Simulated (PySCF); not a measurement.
**GeN$_{2}$F$_{2}$: excited-state calculation**

GeN$_{2}$F$_{2}$, SMILES [F][Ge][F].N#N, computed with TDDFT CAM-B3LYP/def2-SVPD, vertical, gas phase, core orbitals frozen in the response (PySCF 2.14.0).

The geometry comes from this level: PBE0-D3(BJ)/def2-SVPD.

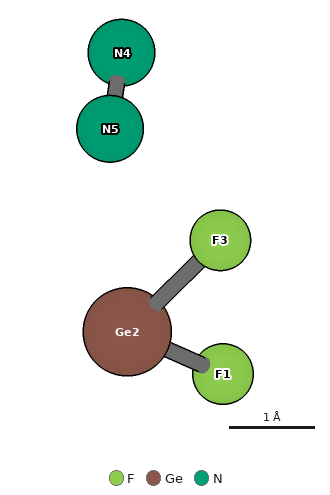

**Figure 1.** The input geometry (ball-and-stick view, seen at an oblique angle; atoms are numbered from 1 in the order of the input). Sticks mark near contacts. Bond lengths as drawn: F–Ge 1.77 Å and N–N 1.10 Å.

Input
```
{"job": {"kind": "uv", "xc": "CAM-B3LYP", "basis": "def2-SVPD", "nstates": 6, "ntriplets": 2}, "charge": 0, "multiplicity": 1, "parts": [{"atoms": "0-2", "charge": 0, "multiplicity": 1}, {"atoms": "3-4", "charge": 0, "multiplicity": 1}]}
F     -0.221482    -0.769224    -0.988893
Ge     0.717313    -0.013079     0.304441
F     -0.472082     1.227131     0.721893
N     -1.952812    -2.078549     2.535042
N     -1.119509    -1.597713     2.008624
```

The first line tells a small driver script what to run in PySCF; the rest is the geometry in Å.

Run on 1 CPU thread, shared host.

Launched with:
```bash
OMP_NUM_THREADS=1 python <driver script> task.json out
```

Log
```
coarse grid: 28256 points
cycle   1  E = -2385.7075613308  dE = -5.398e-01  |g| = 8.874e-01  |ddm| = 2.852e+00
cycle   2  E = -2385.5051882288  dE =  2.024e-01  |g| = 1.478e+00  |ddm| = 1.926e+00
cycle   3  E = -2385.8497288205  dE = -3.445e-01  |g| = 7.773e-02  |ddm| = 9.752e-01
cycle   4  E = -2385.8504207966  dE = -6.920e-04  |g| = 3.780e-02  |ddm| = 1.014e-01
cycle   5  E = -2385.8505734004  dE = -1.526e-04  |g| = 1.860e-02  |ddm| = 3.708e-02
cycle   6  E = -2385.8506365338  dE = -6.313e-05  |g| = 5.063e-03  |ddm| = 1.482e-02
cycle   7  E = -2385.8506414895  dE = -4.956e-06  |g| = 7.220e-04  |ddm| = 4.997e-03
final grid: 58232 points
cycle   8  E = -2385.8506645974  dE = -1.943e-07  |g| = 6.957e-04  |ddm| = 2.546e-03
cycle   9  E = -2385.8506644770  dE =  1.204e-07  |g| = 1.097e-03  |ddm| = 1.220e-03
cycle  10  E = -2385.8506646786  dE = -2.016e-07  |g| = 1.627e-04  |ddm| = 7.661e-04
cycle  11  E = -2385.8506646830  dE = -4.352e-09  |g| = 3.327e-05  |ddm| = 1.461e-04
cycle  12  E = -2385.8506646833  dE = -3.079e-10  |g| = 1.984e-05  |ddm| = 6.172e-05
converged SCF energy = -2385.8506646833

Static polarisability (au): isotropic 41.500, principal 37.352 39.957 47.191

Singlet excitations
state   eV       nm        f      main configurations
  1   5.6836    218.1   0.14184   H->L 0.98
  2   7.2232    171.6   0.00001   H-1->L 0.98
  3   7.5499    164.2   0.07404   H->L+1 0.71, H-2->L 0.17, H->L+3 0.10
  4   7.7563    159.8   0.04170   H->L+2 0.94
  5   7.9830    155.3   0.00357   H-2->L 0.56, H->L+1 0.26, H->L+3 0.15
  6   8.3087    149.2   0.02417   H-4->L 0.96

Triplet excitations (Tamm-Dancoff, eV): 3.8827 6.2131

== part 1 alone, relaxed ==
coarse grid: 18016 points
cycle   1  E = -2276.3103399936  dE = -6.362e-01  |g| = 8.695e-01  |ddm| = 1.828e+00
cycle   2  E = -2276.1013318868  dE =  2.090e-01  |g| = 1.476e+00  |ddm| = 1.743e+00
cycle   3  E = -2276.4460579821  dE = -3.447e-01  |g| = 6.786e-02  |ddm| = 9.167e-01
cycle   4  E = -2276.4464954725  dE = -4.375e-04  |g| = 3.178e-02  |ddm| = 8.811e-02
cycle   5  E = -2276.4466185164  dE = -1.230e-04  |g| = 2.822e-03  |ddm| = 2.511e-02
cycle   6  E = -2276.4466212733  dE = -2.757e-06  |g| = 6.514e-04  |ddm| = 6.413e-03
final grid: 36248 points
cycle   7  E = -2276.4465826152  dE = -2.372e-07  |g| = 6.208e-04  |ddm| = 2.434e-03
cycle   8  E = -2276.4465825773  dE =  3.792e-08  |g| = 8.642e-04  |ddm| = 8.794e-04
cycle   9  E = -2276.4465826876  dE = -1.103e-07  |g| = 4.619e-05  |ddm| = 5.360e-04
cycle  10  E = -2276.4465826885  dE = -9.609e-10  |g| = 2.968e-05  |ddm| = 1.282e-04
converged SCF energy = -2276.4465826885

Static polarisability (au): isotropic 29.454, principal 26.692 29.524 32.146

Singlet excitations
state   eV       nm        f      main configurations
  1   5.4878    225.9   0.10869   H->L 0.98
  2   6.9516    178.4   0.00000   H-1->L 0.99
  3   7.6237    162.6   0.01531   H-2->L 0.71, H->L+1 0.27
  4   8.0451    154.1   0.01704   H-4->L 0.98
  5   8.3306    148.8   0.05227   H-3->L 0.60, H->L+2 0.33
  6   8.4270    147.1   0.36000   H->L+1 0.69, H-2->L 0.23

Triplet excitations (Tamm-Dancoff, eV): 3.7006 6.3700

== part 2 alone, relaxed ==
coarse grid: 2128 points
cycle   1  E = -109.3836156417  dE =  7.683e-02  |g| = 1.348e-01  |ddm| = 1.771e+00
cycle   2  E = -109.3873460650  dE = -3.730e-03  |g| = 6.035e-02  |ddm| = 2.190e-01
cycle   3  E = -109.3881448434  dE = -7.988e-04  |g| = 4.630e-03  |ddm| = 5.298e-02
cycle   4  E = -109.3881511616  dE = -6.318e-06  |g| = 8.783e-04  |ddm| = 1.071e-02
final grid: 21984 points
cycle   5  E = -109.4001544471  dE = -2.184e-06  |g| = 8.079e-04  |ddm| = 8.509e-03
cycle   6  E = -109.4001545754  dE = -1.283e-07  |g| = 3.993e-04  |ddm| = 2.048e-03
cycle   7  E = -109.4001546138  dE = -3.837e-08  |g| = 1.342e-05  |ddm| = 3.770e-04
cycle   8  E = -109.4001546139  dE = -6.165e-11  |g| = 2.162e-06  |ddm| = 5.470e-05
converged SCF energy = -109.4001546139

Static polarisability (au): isotropic 10.959, principal 9.151 9.151 14.576

Singlet excitations
state   eV       nm        f      main configurations
  1   9.2777    133.6   0.00000   H-1->L 0.50, H-2->L+1 0.50
  2   9.4602    131.1   0.00000   H->L 0.99
  3   9.4602    131.1   0.00000   H->L+1 0.99
  4   9.7742    126.8   0.00000   H-2->L+1 0.50, H-1->L 0.50
  5   9.7742    126.8   0.00000   H-1->L+1 0.50, H-2->L 0.50
  6  13.6615     90.8   0.14511   H-3->L 0.96

Triplet excitations (Tamm-Dancoff, eV): 7.5156 7.8217
```

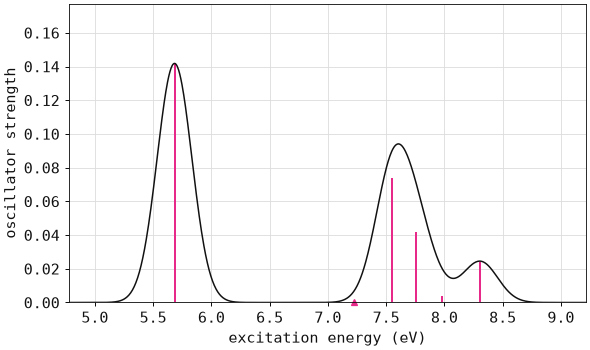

**Figure 2.** Computed excitations as sticks (degenerate states added up, dark ones marked on the axis), with a Gaussian envelope of 0.35 eV full width at half maximum, scaled to the tallest. Of the 6 states the lowest lies at 5.68 eV (f = 0.142); the strongest line is at 5.68 eV, or 218 nm (f = 0.142).

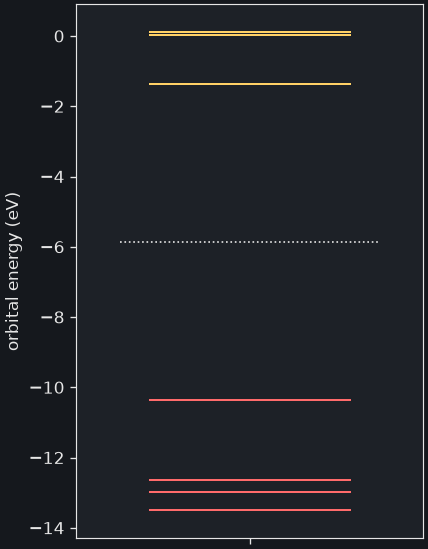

**Figure 3.** Orbital energies near the frontier; the dotted line parts filled from empty levels, and levels within 0.02 eV of each other stand side by side. Highest filled −10.37 eV, lowest empty −1.37 eV, 9.00 eV apart.

Key numbers

```tsv
quantity	value
outcome	converged
total energy	−2385.850665 hartree
HOMO	−10.37 eV
LUMO	−1.37 eV
dipole moment	2.79 D
mean polarisability	41.50 a.u.
lowest singlet excitation	5.68 eV
wall time	17 s
peak memory	0.6 GiB
```

Remarks

Spin–orbit coupling is left out, which matters for the heavy atoms.

Hardware: one thread of Intel Xeon Platinum 8259CL. The machine was shared with other jobs.
